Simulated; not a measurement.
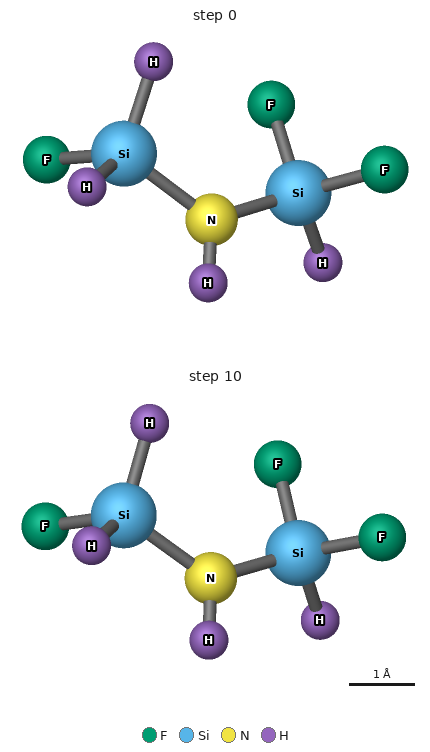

The structure of Si2NH4F3 before (top) and after (bottom) a relaxation, at one scale.

The picture is a ball-and-stick view, seen at a tilt.

The start comes from PBE-D4/def2-SVP.

These are results of RKS PBE0-D4/def2-TZVP, not measurements. Set-up: force threshold 0.005 eV/Å; at most 150 steps.

Summarise the run.

Answer. Over 9 accepted moves (10 points after the start) the energy falls by 0.132 eV. The largest force component goes from 1.2 to 0.0019 eV/Å. The line search rejected the trial step at point 8 of the run, counted from 0. The largest moves after the best rigid fit, 0.12 Å, are those of F atoms. Largest moves by element: F 0.12 Å, H 0.11 Å, N 0.05 Å, Si 0.02 Å. Near-neighbour distances that change, for instance: F–Si 1.627 → 1.583 Å, F–Si 1.639 → 1.597 Å, N–Si 1.748 → 1.720 Å, N–Si 1.726 → 1.700 Å. Among the angles between lasting bonds that change: Si–N–Si 127.3° → 129.8°. The run took about 2.6 core-minutes on a shared host.
